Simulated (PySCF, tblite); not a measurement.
# C2H4O3, a complex of two parts: NMR shifts, interaction energy, infrared bands, spin-spin couplings and core binding energies, part 2 of 4

tblite 0.8.0 and PySCF 2.14.0. Atoms count from 0, parts from 1. The steps go on from the part before.

### 5 Interaction energy: wB97M-D3(BJ)/def2-TZVPD

Job settings and geometry (Å):

```
{"job": {"kind": "inter", "xc": "wB97M-D3(BJ)", "basis": "def2-TZVPD", "pairs": false}, "charge": 0, "multiplicity": 1, "parts": [{"atoms": "0-4", "charge": 0, "multiplicity": 1}, {"atoms": "5-8", "charge": 0, "multiplicity": 1}]}
O      0.785712    -0.610411     0.105919
C     -0.375295     0.000667     0.203197
O     -0.713354     0.975682    -0.422536
H      1.353642    -0.147302    -0.563723
H     -1.025202    -0.497776     0.948174
C      1.735589     1.679751    -2.232498
O      2.271164     0.721019    -1.728659
H      2.272909     2.289473    -2.989494
H      0.701334     1.967896    -1.951079
```

Level: wB97M-D3(BJ)/def2-TZVPD interaction energy, counterpoise and uncorrected, gas phase.

Standard output:

```text
part 1, own basis, geometry of the cluster
coarse grid: 20488 points
cycle   1  E = -189.7257903778  dE =  5.326e-01  |g| = 9.120e-01  |ddm| = 1.662e+00
cycle   2  E = -189.6396542613  dE =  8.614e-02  |g| = 1.219e+00  |ddm| = 1.058e+00
cycle   3  E = -189.8842121903  dE = -2.446e-01  |g| = 1.295e-01  |ddm| = 5.626e-01
cycle   4  E = -189.8865742736  dE = -2.362e-03  |g| = 5.665e-02  |ddm| = 7.650e-02
cycle   5  E = -189.8871230652  dE = -5.488e-04  |g| = 8.163e-03  |ddm| = 3.058e-02
cycle   6  E = -189.8871451291  dE = -2.206e-05  |g| = 2.022e-03  |ddm| = 8.293e-03
cycle   7  E = -189.8871477530  dE = -2.624e-06  |g| = 4.714e-04  |ddm| = 3.707e-03
final grid: 44368 points
cycle   8  E = -189.8871455868  dE = -1.834e-07  |g| = 3.045e-04  |ddm| = 2.015e-03
cycle   9  E = -189.8871456139  dE = -2.707e-08  |g| = 3.585e-04  |ddm| = 4.190e-04
cycle  10  E = -189.8871456355  dE = -2.161e-08  |g| = 6.630e-05  |ddm| = 1.750e-04
cycle  11  E = -189.8871456399  dE = -4.423e-09  |g| = 4.847e-05  |ddm| = 1.416e-04
cycle  12  E = -189.8871456407  dE = -7.105e-10  |g| = 9.102e-06  |ddm| = 6.098e-05
converged SCF energy = -189.8871456407

part 2, own basis, geometry of the cluster
coarse grid: 15304 points
cycle   1  E = -114.4480775880  dE =  1.970e-01  |g| = 7.740e-01  |ddm| = 1.393e+00
cycle   2  E = -114.3084510972  dE =  1.396e-01  |g| = 1.229e+00  |ddm| = 9.382e-01
cycle   3  E = -114.5744061250  dE = -2.660e-01  |g| = 4.296e-02  |ddm| = 5.251e-01
cycle   4  E = -114.5748148615  dE = -4.087e-04  |g| = 1.629e-02  |ddm| = 3.272e-02
cycle   5  E = -114.5748817756  dE = -6.691e-05  |g| = 5.331e-03  |ddm| = 1.236e-02
cycle   6  E = -114.5748918141  dE = -1.004e-05  |g| = 1.316e-03  |ddm| = 5.513e-03
cycle   7  E = -114.5748927072  dE = -8.930e-07  |g| = 2.169e-04  |ddm| = 2.067e-03
final grid: 33160 points
cycle   8  E = -114.5748776860  dE = -2.071e-08  |g| = 1.603e-04  |ddm| = 1.500e-03
cycle   9  E = -114.5748776842  dE =  1.779e-09  |g| = 2.344e-04  |ddm| = 2.823e-04
cycle  10  E = -114.5748776931  dE = -8.859e-09  |g| = 1.962e-05  |ddm| = 1.030e-04
cycle  11  E = -114.5748776934  dE = -2.722e-10  |g| = 6.258e-06  |ddm| = 7.003e-05
converged SCF energy = -114.5748776934

part 1, own basis, relaxed alone
coarse grid: 20488 points
cycle   1  E = -189.7280805774  dE =  5.405e-01  |g| = 9.116e-01  |ddm| = 1.661e+00
cycle   2  E = -189.6489392189  dE =  7.914e-02  |g| = 1.203e+00  |ddm| = 1.043e+00
cycle   3  E = -189.8856299728  dE = -2.367e-01  |g| = 1.237e-01  |ddm| = 5.484e-01
cycle   4  E = -189.8877512056  dE = -2.121e-03  |g| = 5.637e-02  |ddm| = 7.414e-02
cycle   5  E = -189.8882935879  dE = -5.424e-04  |g| = 8.012e-03  |ddm| = 3.014e-02
cycle   6  E = -189.8883149874  dE = -2.140e-05  |g| = 1.963e-03  |ddm| = 8.028e-03
cycle   7  E = -189.8883174519  dE = -2.465e-06  |g| = 4.621e-04  |ddm| = 3.523e-03
final grid: 44368 points
cycle   8  E = -189.8883204562  dE = -1.648e-07  |g| = 2.910e-04  |ddm| = 2.248e-03
cycle   9  E = -189.8883204802  dE = -2.395e-08  |g| = 3.389e-04  |ddm| = 4.420e-04
cycle  10  E = -189.8883204993  dE = -1.914e-08  |g| = 6.212e-05  |ddm| = 1.637e-04
cycle  11  E = -189.8883205031  dE = -3.744e-09  |g| = 4.711e-05  |ddm| = 1.265e-04
cycle  12  E = -189.8883205037  dE = -6.564e-10  |g| = 9.151e-06  |ddm| = 5.634e-05
converged SCF energy = -189.8883205037

part 2, own basis, relaxed alone
coarse grid: 15304 points
cycle   1  E = -114.4518088151  dE =  2.070e-01  |g| = 7.655e-01  |ddm| = 1.397e+00
cycle   2  E = -114.3213061914  dE =  1.305e-01  |g| = 1.203e+00  |ddm| = 9.182e-01
cycle   3  E = -114.5746139754  dE = -2.533e-01  |g| = 4.171e-02  |ddm| = 5.085e-01
cycle   4  E = -114.5750015255  dE = -3.876e-04  |g| = 1.576e-02  |ddm| = 3.292e-02
cycle   5  E = -114.5750646374  dE = -6.311e-05  |g| = 5.175e-03  |ddm| = 1.227e-02
cycle   6  E = -114.5750741079  dE = -9.470e-06  |g| = 1.259e-03  |ddm| = 5.573e-03
final grid: 33160 points
cycle   7  E = -114.5750706841  dE = -6.366e-07  |g| = 9.441e-04  |ddm| = 2.175e-03
cycle   8  E = -114.5750706999  dE = -1.580e-08  |g| = 1.230e-03  |ddm| = 8.808e-04
cycle   9  E = -114.5750709372  dE = -2.373e-07  |g| = 1.179e-04  |ddm| = 5.393e-04
cycle  10  E = -114.5750709476  dE = -1.044e-08  |g| = 8.889e-05  |ddm| = 2.025e-04
cycle  11  E = -114.5750709503  dE = -2.694e-09  |g| = 2.248e-06  |ddm| = 1.195e-04
cycle  12  E = -114.5750709503  dE = -2.615e-12  |g| = 3.733e-07  |ddm| = 3.900e-06
converged SCF energy = -114.5750709503

cluster
final grid: 77528 points
cycle   1  E = -304.4743825134  dE = -1.393e-02  |g| = 5.336e-02  |ddm| = 6.845e-01
cycle   2  E = -304.4753452187  dE = -9.627e-04  |g| = 4.657e-02  |ddm| = 1.140e-01
cycle   3  E = -304.4757415117  dE = -3.963e-04  |g| = 1.650e-02  |ddm| = 3.086e-02
cycle   4  E = -304.4758287900  dE = -8.728e-05  |g| = 3.813e-03  |ddm| = 3.052e-02
cycle   5  E = -304.4758341704  dE = -5.380e-06  |g| = 1.316e-03  |ddm| = 7.992e-03
cycle   6  E = -304.4758346794  dE = -5.090e-07  |g| = 5.772e-04  |ddm| = 2.051e-03
cycle   7  E = -304.4758347866  dE = -1.072e-07  |g| = 1.718e-04  |ddm| = 8.711e-04
cycle   8  E = -304.4758347969  dE = -1.035e-08  |g| = 6.632e-05  |ddm| = 2.778e-04
cycle   9  E = -304.4758347981  dE = -1.171e-09  |g| = 3.659e-05  |ddm| = 8.694e-05
cycle  10  E = -304.4758347984  dE = -3.362e-10  |g| = 5.763e-06  |ddm| = 4.795e-05
converged SCF energy = -304.4758347984

part 1 in the basis of the cluster
final grid: 77528 points
cycle   1  E = -189.8872142361  dE = -7.222e-05  |g| = 1.380e-03  |ddm| = 3.486e-01
cycle   2  E = -189.8872149652  dE = -7.290e-07  |g| = 1.774e-04  |ddm| = 3.981e-02
cycle   3  E = -189.8872149821  dE = -1.691e-08  |g| = 5.330e-05  |ddm| = 5.884e-03
cycle   4  E = -189.8872149824  dE = -3.783e-10  |g| = 3.389e-05  |ddm| = 2.372e-04
cycle   5  E = -189.8872149826  dE = -1.999e-10  |g| = 6.215e-06  |ddm| = 1.322e-04
converged SCF energy = -189.8872149826

part 2 in the basis of the cluster
final grid: 77528 points
cycle   1  E = -114.5749400510  dE = -6.383e-05  |g| = 1.434e-03  |ddm| = 5.159e-01
cycle   2  E = -114.5749412524  dE = -1.201e-06  |g| = 2.476e-04  |ddm| = 7.320e-02
cycle   3  E = -114.5749413066  dE = -5.424e-08  |g| = 5.426e-05  |ddm| = 1.399e-02
cycle   4  E = -114.5749413074  dE = -7.730e-10  |g| = 5.383e-05  |ddm| = 5.236e-04
cycle   5  E = -114.5749413080  dE = -5.690e-10  |g| = 4.321e-06  |ddm| = 1.720e-04
converged SCF energy = -114.5749413080

Interaction energy (kcal/mol)
  counterpoise      -10.214
  uncorrected       -10.301
  dispersion part    -1.630
  deformation         0.864
  binding            -9.350

Decomposition of the uncorrected value (kcal/mol)
  electrostatic     -17.943
  Pauli              18.925
  orbital            -9.651
  dispersion         -1.630

Charge of each part in the cluster: -0.036 0.036
```

Run time: 39 s. Hardware: 1 thread of Intel Xeon 6975P-C, shared host; peak memory 0.67 GiB.

Contacts at this geometry (a selection, picked against the atoms' radii; other short pairs can be missing):

```tsv
atoms	distance (Å)	kind (by distance and angle)	angle (°)
H3···O6	1.72	hydrogen bond	177
H8···O2	2.31	weak hydrogen bond	129
```

The decomposition goes in steps from the parts' own densities: electrostatics between them unchanged, then the rise on making their orbitals orthogonal (called Pauli here; it holds the exchange-correlation between the parts too, so it can be small or negative at long range), then orbital relaxation, then the dispersion term. Charges of the parts share the cluster's density out in proportion to the parts' own densities.

The SCF energies in the log hold no dispersion term; the tabulated energies do.

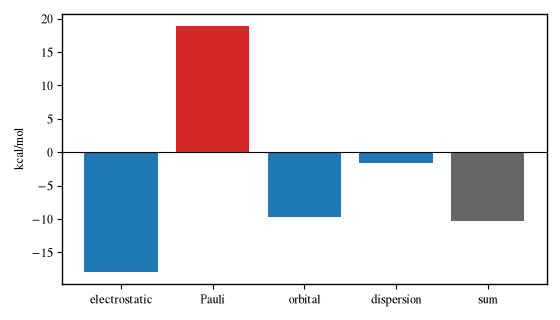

The terms of the uncorrected interaction energy.

The parts:

```tsv
part	SMILES	deformation (kcal/mol)	HOMO alone (eV)	charge in the cluster (e)
1	O=CO	0.74	-11.12	-0.036
2	C=O	0.12	-10.37	0.036
```

### 6 Interaction energy: PBE0-D3(BJ)/def2-TZVPD

Job settings and geometry (Å):

```
{"job": {"kind": "inter", "xc": "PBE0", "basis": "def2-TZVPD", "disp": "d3bj"}, "charge": 0, "multiplicity": 1, "parts": [{"atoms": "0-4", "charge": 0, "multiplicity": 1}, {"atoms": "5-8", "charge": 0, "multiplicity": 1}]}
O      0.785712    -0.610411     0.105919
C     -0.375295     0.000667     0.203197
O     -0.713354     0.975682    -0.422536
H      1.353642    -0.147302    -0.563723
H     -1.025202    -0.497776     0.948174
C      1.735589     1.679751    -2.232498
O      2.271164     0.721019    -1.728659
H      2.272909     2.289473    -2.989494
H      0.701334     1.967896    -1.951079
```

Method: PBE0-D3(BJ)/def2-TZVPD interaction energy, counterpoise and uncorrected, gas phase.

Standard output:

```text
part 1, own basis, geometry of the cluster
coarse grid: 4504 points
cycle   1  E = -189.5022106884  dE =  5.211e-01  |g| = 8.772e-01  |ddm| = 1.631e+00
cycle   2  E = -189.1376644089  dE =  3.645e-01  |g| = 1.649e+00  |ddm| = 1.294e+00
cycle   3  E = -189.6290247930  dE = -4.914e-01  |g| = 2.820e-01  |ddm| = 9.109e-01
cycle   4  E = -189.6424878403  dE = -1.346e-02  |g| = 7.681e-02  |ddm| = 1.687e-01
cycle   5  E = -189.6434490278  dE = -9.612e-04  |g| = 1.257e-02  |ddm| = 3.931e-02
cycle   6  E = -189.6434806458  dE = -3.162e-05  |g| = 3.349e-03  |ddm| = 8.423e-03
cycle   7  E = -189.6434828507  dE = -2.205e-06  |g| = 7.320e-04  |ddm| = 2.253e-03
final grid: 44368 points
cycle   8  E = -189.6406446555  dE = -1.796e-05  |g| = 8.944e-03  |ddm| = 4.771e-02
cycle   9  E = -189.6406156509  dE =  2.900e-05  |g| = 1.560e-02  |ddm| = 1.037e-02
cycle  10  E = -189.6406570233  dE = -4.137e-05  |g| = 1.995e-03  |ddm| = 7.160e-03
cycle  11  E = -189.6406577194  dE = -6.961e-07  |g| = 2.992e-04  |ddm| = 1.014e-03
cycle  12  E = -189.6406577337  dE = -1.433e-08  |g| = 5.702e-05  |ddm| = 1.553e-04
cycle  13  E = -189.6406577344  dE = -6.738e-10  |g| = 1.141e-05  |ddm| = 4.188e-05
converged SCF energy = -189.6406577344

part 2, own basis, geometry of the cluster
coarse grid: 3416 points
cycle   1  E = -114.3166962382  dE =  2.007e-01  |g| = 7.211e-01  |ddm| = 1.352e+00
cycle   2  E = -113.8854655681  dE =  4.312e-01  |g| = 1.641e+00  |ddm| = 1.057e+00
cycle   3  E = -114.4207507258  dE = -5.353e-01  |g| = 3.424e-02  |ddm| = 7.257e-01
cycle   4  E = -114.4209252208  dE = -1.745e-04  |g| = 2.357e-02  |ddm| = 4.305e-02
cycle   5  E = -114.4210422247  dE = -1.170e-04  |g| = 6.010e-03  |ddm| = 1.342e-02
cycle   6  E = -114.4210491734  dE = -6.949e-06  |g| = 1.449e-03  |ddm| = 3.296e-03
final grid: 33160 points
cycle   7  E = -114.4191074726  dE =  3.049e-06  |g| = 1.095e-02  |ddm| = 4.243e-02
cycle   8  E = -114.4190340933  dE =  7.338e-05  |g| = 2.280e-02  |ddm| = 1.338e-02
cycle   9  E = -114.4191286069  dE = -9.451e-05  |g| = 6.994e-04  |ddm| = 9.434e-03
cycle  10  E = -114.4191287093  dE = -1.024e-07  |g| = 1.232e-04  |ddm| = 4.100e-04
cycle  11  E = -114.4191287127  dE = -3.407e-09  |g| = 1.386e-05  |ddm| = 9.137e-05
cycle  12  E = -114.4191287128  dE = -4.488e-11  |g| = 1.085e-06  |ddm| = 1.205e-05
converged SCF energy = -114.4191287128

part 1, own basis, relaxed alone
coarse grid: 4504 points
cycle   1  E = -189.5041039470  dE =  5.265e-01  |g| = 8.770e-01  |ddm| = 1.635e+00
cycle   2  E = -189.1630859870  dE =  3.410e-01  |g| = 1.618e+00  |ddm| = 1.251e+00
cycle   3  E = -189.6310005449  dE = -4.679e-01  |g| = 2.676e-01  |ddm| = 8.636e-01
cycle   4  E = -189.6430361690  dE = -1.204e-02  |g| = 7.597e-02  |ddm| = 1.622e-01
cycle   5  E = -189.6439815446  dE = -9.454e-04  |g| = 1.233e-02  |ddm| = 3.870e-02
cycle   6  E = -189.6440120521  dE = -3.051e-05  |g| = 3.218e-03  |ddm| = 8.270e-03
cycle   7  E = -189.6440140731  dE = -2.021e-06  |g| = 6.885e-04  |ddm| = 2.110e-03
final grid: 44368 points
cycle   8  E = -189.6417193305  dE = -1.795e-05  |g| = 9.111e-03  |ddm| = 4.292e-02
cycle   9  E = -189.6416886339  dE =  3.070e-05  |g| = 1.602e-02  |ddm| = 1.035e-02
cycle  10  E = -189.6417323509  dE = -4.372e-05  |g| = 1.929e-03  |ddm| = 7.302e-03
cycle  11  E = -189.6417330021  dE = -6.512e-07  |g| = 2.870e-04  |ddm| = 9.887e-04
cycle  12  E = -189.6417330152  dE = -1.311e-08  |g| = 5.690e-05  |ddm| = 1.482e-04
cycle  13  E = -189.6417330159  dE = -6.760e-10  |g| = 1.151e-05  |ddm| = 4.070e-05
converged SCF energy = -189.6417330159

part 2, own basis, relaxed alone
coarse grid: 3416 points
cycle   1  E = -114.3196767312  dE =  2.100e-01  |g| = 7.144e-01  |ddm| = 1.358e+00
cycle   2  E = -113.9100410737  dE =  4.096e-01  |g| = 1.610e+00  |ddm| = 1.032e+00
cycle   3  E = -114.4210900475  dE = -5.110e-01  |g| = 3.341e-02  |ddm| = 7.038e-01
cycle   4  E = -114.4212592762  dE = -1.692e-04  |g| = 2.299e-02  |ddm| = 4.122e-02
cycle   5  E = -114.4213709738  dE = -1.117e-04  |g| = 5.733e-03  |ddm| = 1.316e-02
cycle   6  E = -114.4213773688  dE = -6.395e-06  |g| = 1.321e-03  |ddm| = 3.209e-03
final grid: 33160 points
cycle   7  E = -114.4194267348  dE =  1.364e-06  |g| = 1.055e-02  |ddm| = 4.274e-02
cycle   8  E = -114.4193610118  dE =  6.572e-05  |g| = 2.171e-02  |ddm| = 1.272e-02
cycle   9  E = -114.4194463233  dE = -8.531e-05  |g| = 6.684e-04  |ddm| = 8.977e-03
cycle  10  E = -114.4194464180  dE = -9.469e-08  |g| = 1.147e-04  |ddm| = 4.009e-04
cycle  11  E = -114.4194464209  dE = -2.957e-09  |g| = 1.464e-05  |ddm| = 9.191e-05
cycle  12  E = -114.4194464210  dE = -4.820e-11  |g| = 1.235e-06  |ddm| = 1.344e-05
converged SCF energy = -114.4194464210

cluster
final grid: 77528 points
cycle   1  E = -304.0743725006  dE = -1.511e-02  |g| = 6.385e-02  |ddm| = 6.096e-01
cycle   2  E = -304.0727719751  dE =  1.601e-03  |g| = 1.188e-01  |ddm| = 1.239e-01
cycle   3  E = -304.0753639061  dE = -2.592e-03  |g| = 1.137e-02  |ddm| = 5.688e-02
cycle   4  E = -304.0753852278  dE = -2.132e-05  |g| = 3.423e-03  |ddm| = 1.046e-02
cycle   5  E = -304.0753874991  dE = -2.271e-06  |g| = 1.549e-03  |ddm| = 4.285e-03
cycle   6  E = -304.0753878963  dE = -3.971e-07  |g| = 5.710e-04  |ddm| = 1.118e-03
cycle   7  E = -304.0753879528  dE = -5.653e-08  |g| = 1.208e-04  |ddm| = 3.409e-04
cycle   8  E = -304.0753879547  dE = -1.831e-09  |g| = 7.821e-05  |ddm| = 9.257e-05
cycle   9  E = -304.0753879557  dE = -1.092e-09  |g| = 9.677e-06  |ddm| = 4.721e-05
cycle  10  E = -304.0753879558  dE = -2.063e-11  |g| = 2.001e-06  |ddm| = 1.028e-05
converged SCF energy = -304.0753879558

part 1 in the basis of the cluster
final grid: 77528 points
cycle   1  E = -189.6407239295  dE = -7.050e-05  |g| = 5.041e-04  |ddm| = 3.307e-01
cycle   2  E = -189.6407240146  dE = -8.506e-08  |g| = 6.078e-05  |ddm| = 1.100e-02
cycle   3  E = -189.6407240148  dE = -2.308e-10  |g| = 5.971e-05  |ddm| = 4.954e-04
cycle   4  E = -189.6407240154  dE = -6.206e-10  |g| = 1.596e-05  |ddm| = 3.513e-05
converged SCF energy = -189.6407240154

part 2 in the basis of the cluster
final grid: 77528 points
cycle   1  E = -114.4191854523  dE = -5.788e-05  |g| = 4.204e-04  |ddm| = 4.672e-01
cycle   2  E = -114.4191855389  dE = -8.659e-08  |g| = 7.772e-05  |ddm| = 2.021e-02
cycle   3  E = -114.4191855371  dE =  1.799e-09  |g| = 1.348e-04  |ddm| = 1.182e-03
cycle   4  E = -114.4191855402  dE = -3.193e-09  |g| = 1.837e-05  |ddm| = 7.493e-05
cycle   5  E = -114.4191855403  dE = -6.875e-11  |g| = 2.213e-06  |ddm| = 1.738e-05
converged SCF energy = -114.4191855403

Interaction energy (kcal/mol)
  counterpoise      -10.802
  uncorrected       -10.883
  dispersion part    -1.089
  deformation         0.875
  binding            -9.927

Decomposition of the uncorrected value (kcal/mol)
  electrostatic     -17.483
  Pauli              17.808
  orbital           -10.119
  dispersion         -1.089

Charge of each part in the cluster: -0.038 0.038
```

It took 20 s on 1 thread of Intel Xeon 6975P-C, shared host; peak memory 0.67 GiB.

In short: -10.80 kcal/mol with counterpoise, basis-set superposition error 0.08.

[end of part 2 of 4]
